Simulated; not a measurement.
# C2H6OS2: energies of removing a hydrogen from a Python script

Aim: energies of removing a hydrogen, for C2H6OS2, run from a script.

Computed with the Python package of the program. Level of theory: r2SCAN/6-31G*.

## Step 1: The system

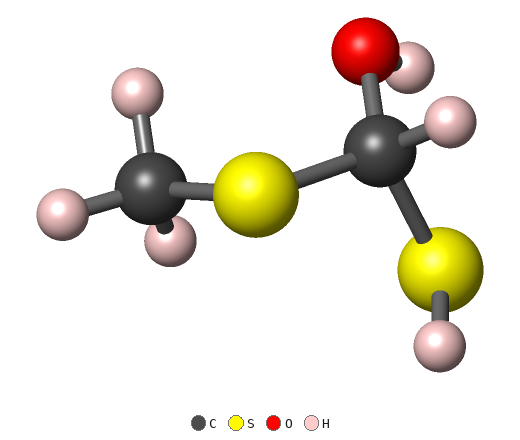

The starting structure, viewed from a chosen angle; carbon dark grey, sulfur yellow, oxygen red, hydrogen pink.

Input file c2h6os2.xyz:

```xyz
11

C    -1.64560    0.26510   -0.03110
S    -0.55190   -0.19210    1.26530
C     0.99020    0.02000    0.38520
O     1.13970    1.22380   -0.35690
S     1.37640   -1.39550   -0.69020
H    -2.71840    0.19330    0.31550
H    -1.53860   -0.30390   -0.93220
H    -1.52020    1.38180   -0.30240
H     1.81880    0.08540    1.19360
H     1.60280    0.98240   -1.10750
H     1.11230   -2.31720    0.28130
```

## Step 2: The code

Input file bde_c2h6os2.py:

```python
"""X-H bond energies and deprotonation of C2H6OS2 without relaxation."""

import dft as az


def energy(molecule, charge=0, unpaired=0):
    calc = molecule.calculation().basis(gaussian="6-31G*").functional("r2scan")
    if charge:
        calc = calc.charge(charge)
    if unpaired:
        calc = calc.spin("collinear", total=unpaired)
    return calc.run(threads=1, pin="off").report["free_energy_ev"]

def without(molecule, index):
    rest = az.Crystal.molecule()
    for i, site in enumerate(molecule.cartesian_sites):
        if i != index:
            rest = rest.atom(site.symbol, site.position_ang)
    return rest


def main() -> None:
    molecule = az.Crystal.molecule_from_extxyz("c2h6os2.xyz")

    whole = energy(molecule, 0)
    hydrogen = energy(az.Crystal.molecule().atom("H", (0, 0, 0)), 0, 1)
    print(f"E(molecule) = {whole:.5f} eV, E(H) = {hydrogen:.5f} eV")
    for index in [7, 8, 9]:
        radical = energy(without(molecule, index), 0, 1)
        print(f"H{index}: homolysis {96.485332 * (radical + hydrogen - whole):.1f} kJ/mol")
        anion = energy(without(molecule, index), -1)
        print(f"H{index}: loss of a proton {96.485332 * (anion - whole):.1f} kJ/mol")


if __name__ == "__main__":
    main()
```

## Step 3: What the engine is handed

The package turns the script's settings into the engine's input (first run):

```yaml
crystal:
  periodic: [false, false, false]
  atoms:
    - { symbol: C, position_ang: [-1.6456, 0.2651, -0.0311] }
    - { symbol: S, position_ang: [-0.5519, -0.1921, 1.2653] }
    - { symbol: C, position_ang: [0.9902, 0.02, 0.3852] }
    - { symbol: O, position_ang: [1.1397, 1.2238, -0.3569] }
    - { symbol: S, position_ang: [1.3764, -1.3955, -0.6902] }
    - { symbol: H, position_ang: [-2.7184, 0.1933, 0.3155] }
    - { symbol: H, position_ang: [-1.5386, -0.3039, -0.9322] }
    - { symbol: H, position_ang: [-1.5202, 1.3818, -0.3024] }
    - { symbol: H, position_ang: [1.8188, 0.0854, 1.1936] }
    - { symbol: H, position_ang: [1.6028, 0.9824, -1.1075] }
    - { symbol: H, position_ang: [1.1123, -2.3172, 0.2813] }
basis:
  gaussian:
    orbitals: "6-31G*"
hamiltonian:
  xc: r2scan
```

## Step 4: Launch

On the command line:

```
python bde_c2h6os2.py
```

What it wrote:

```text
E(molecule) = -25883.62316 eV, E(H) = -13.55744 eV
H7: homolysis 429.9 kJ/mol
H7: loss of a proton 1776.5 kJ/mol
H8: homolysis 380.0 kJ/mol
H8: loss of a proton 1721.9 kJ/mol
H9: homolysis 406.2 kJ/mol
H9: loss of a proton 1526.7 kJ/mol
```

Run time: 89 s. Hardware: 1 thread of Arm Neoverse V1, shared host; peak memory 0.33 GiB.

## Step 5: What changed from run to run

The engine's inputs for some of the other runs:

Run 2, against run 1:

```diff
@@ -4,11 +4 @@
-    - { symbol: C, position_ang: [-1.6456, 0.2651, -0.0311] }
-    - { symbol: S, position_ang: [-0.5519, -0.1921, 1.2653] }
-    - { symbol: C, position_ang: [0.9902, 0.02, 0.3852] }
-    - { symbol: O, position_ang: [1.1397, 1.2238, -0.3569] }
-    - { symbol: S, position_ang: [1.3764, -1.3955, -0.6902] }
-    - { symbol: H, position_ang: [-2.7184, 0.1933, 0.3155] }
-    - { symbol: H, position_ang: [-1.5386, -0.3039, -0.9322] }
-    - { symbol: H, position_ang: [-1.5202, 1.3818, -0.3024] }
-    - { symbol: H, position_ang: [1.8188, 0.0854, 1.1936] }
-    - { symbol: H, position_ang: [1.6028, 0.9824, -1.1075] }
-    - { symbol: H, position_ang: [1.1123, -2.3172, 0.2813] }
+    - { symbol: H, position_ang: [0.0, 0.0, 0.0] }
@@ -19,0 +10,3 @@
+magnetization:
+  spin_polarized: true
+  initial_magnetization: 1.0
```

Run 7, against run 1:

```diff
@@ -13 +12,0 @@
-    - { symbol: H, position_ang: [1.6028, 0.9824, -1.1075] }
@@ -19,0 +19,3 @@
+magnetization:
+  spin_polarized: true
+  initial_magnetization: 1.0
```

Run 8, against run 1:

```diff
@@ -13 +12,0 @@
-    - { symbol: H, position_ang: [1.6028, 0.9824, -1.1075] }
@@ -19,0 +19 @@
+total_charge: -1.0
```

## Step 6: What the script built

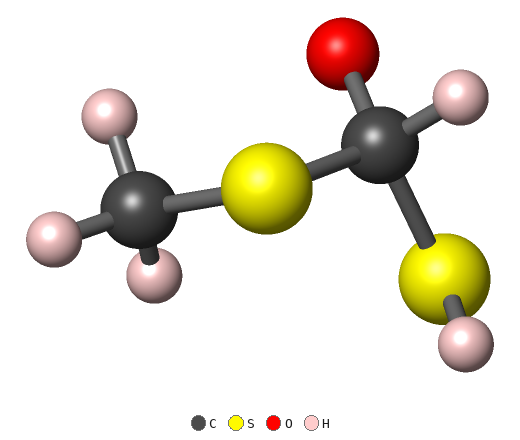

The system of run 8 as the script built it (10 atoms; carbon dark grey, sulfur yellow, oxygen red, hydrogen pink).

Lines on the test bed's own set-up are left out of the output.

## Step 7: Run by run

One row for each of the 8 runs:

```csv
run,system,unpaired or total moment,energy (eV),<S²>,SCF cycles,CPU time (s)
1,C2H6OS2,not set,-25883.6232,0.00,18,6
2,H,1,-13.5574,0.75,7,0.28
3,C2H5OS2,1,-25865.6098,0.76,22,11
4,"C2H5OS2, charge -1",not set,-25865.2109,0.00,26,7.4
5,C2H5OS2,1,-25866.1272,0.75,20,11
6,"C2H5OS2, charge -1",not set,-25865.7766,0.00,23,6.6
7,C2H5OS2,1,-25865.8560,0.76,64,40
8,"C2H5OS2, charge -1",not set,-25867.7999,0.00,19,5.4
```

Totals carry meaning only in balanced differences at one level of theory.

## Step 8: What came out

```
                                              quantity                              value
weakest bond to hydrogen among those tried (homolysis)  H8 (counted from 0), 380.0 kJ/mol
            easiest loss of a proton among those tried                  H9, 1526.7 kJ/mol
                                         runs compared                                  8
```

Atoms are numbered as in the script, from 0. The fragments aren't relaxed and zero-point energy is left out, so these aren't bond dissociation enthalpies. Losing a bare proton in the gas phase costs far more than homolysis, as charges must be parted. All 8 runs converged (7 to 64 cycles). The geometry is a force-field or estimated start, not a minimum of this method, and the basis set is short of its limit. All parts are taken at fixed geometry, without zero-point energy. Anions want diffuse functions, which this basis lacks.
